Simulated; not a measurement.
# H$_{3}$InO$_{3}$: what the fields show

```xyz
7

In   -0.2003   -0.0038    0.1320
O    -1.2219   -1.3796   -0.8782
O     1.6401    0.6174   -0.3403
O    -1.0433    0.8305    1.7207
H    -0.4475    1.4778    2.1167
H    -0.7225   -1.7207   -1.6293
H     1.9954    0.1785   -1.1216
```

Geometry: PBE0-D4/def2-SVP; core potentials replace the inner electrons of In.

Level of theory: RKS PBE0-D4/def2-TZVP.

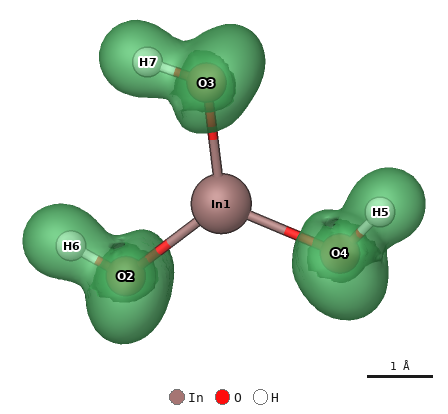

Figure 1. Isosurface of the electron localisation function at 0.75 (green), seen at a tilt. Core shells and regions of very low density are left out.

What do the ELF domains correspond to?

The ELF exceeds this value in three joined regions spread over several atoms (H, O), in which their bonds and any lone pairs are merged.


In–O (1.98 Å): the ELF peaks at about 0.80 in the valence shell of O, 0.6 Å from its nucleus, and drops to about 0.15 between the two atoms. O–H (0.96 Å): the ELF climbs to about 1 towards the hydrogen, as it does in any bond to H; a covalent bond by its length.

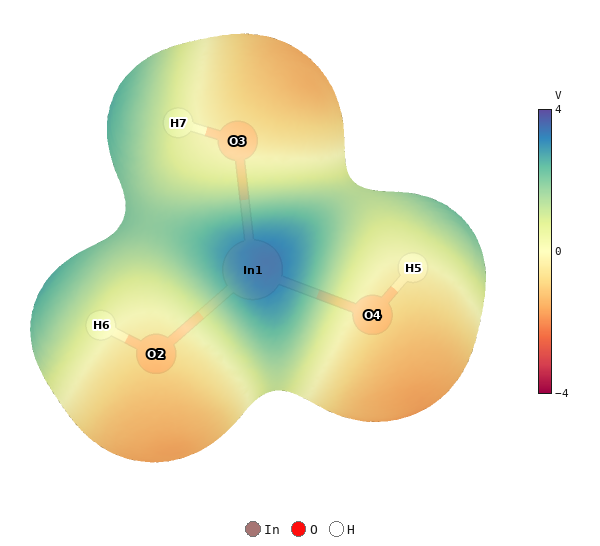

Figure 2. The molecular electrostatic potential painted on the density surface at 0.002 e/bohr³, seen across its widest extent; red is negative and blue positive.

Describe the electrostatic potential map.

The most negative region (about −1.7 V, or −39 kcal/mol for a unit charge) lies over O4, the most positive (about +3.3 V, or +76 kcal/mol for a unit charge) over In1. O4 is a likely acceptor of a hydrogen bond.

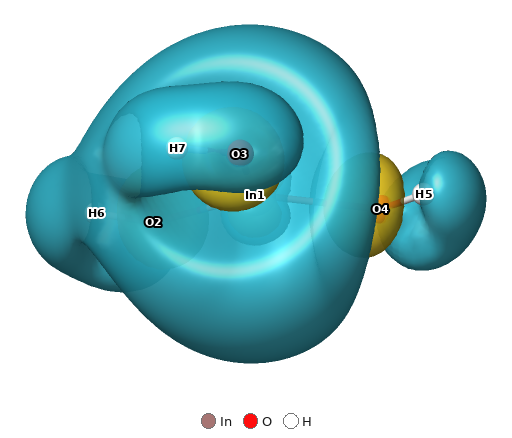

Figure 3. The LUMO at ±0.06 Å⁻³ᐟ² (yellow and cyan are the two phases), seen from one side.

Where does this orbital lie, and at what energy?

Its weight (Hirshfeld) is mainly on In1 (about 55 %), O2 (about 15 %), O3 (about 10 %) and O4 (about 10 %); it is symmetric in the molecular plane (an in-plane orbital: σ, lone-pair or in-plane π type). Its energy is −2.05 eV.

The PBE0-D4/def2-TZVP single point behind this (7 atoms in its input) needed 1.6 s of wall time on 4 threads of Arm Neoverse V2. Launch command: `dft run in.yaml --threads 4 --pin off --events-out ev --progress --plain --max-ram 3916MiB`. The host was shared with other jobs. The program was a development build.
